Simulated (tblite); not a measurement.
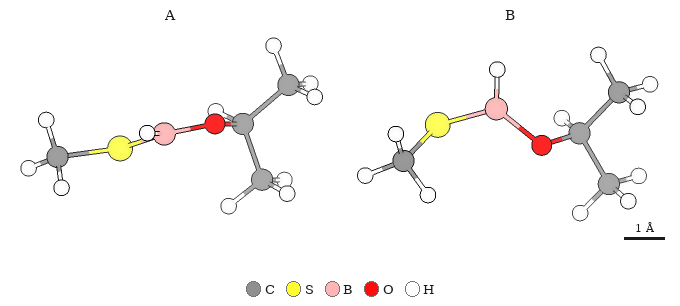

Two geometries of C4H11BOS, drawn at one scale. One is the start of a relaxation, the other its converged end. The picture is a ball-and-stick view, seen at a tilt.

Method: GFN2-xTB geometry optimisation, gas phase (tblite 0.8.0). 

### Which geometry has the lower energy?

Structure A is the relaxed one. The largest move after the best rigid fit is that of an H atom, 1.90 Å. Largest moves by element: H 1.90 Å, B 0.85 Å, S 0.85 Å, O 0.71 Å, C 0.47 Å. Some distances before and after: B–O 1.480 → 1.320 Å, B–S 1.866 → 1.814 Å, C–H 1.121 → 1.086 Å, C–C 1.542 → 1.525 Å. Bond angles that change, for instance: B–O–C 110.6° → 125.7°, C–S–B 94.5° → 101.3°, O–C–H 113.8° → 108.8°. Groups turn about B–S by about 90°, B–O by about 90°, C–O by about 65°. After 118 geometry steps the energy has fallen by 159.1 kJ/mol. The run took 0.67 s on 1 thread of Arm Neoverse V2 (shared host).
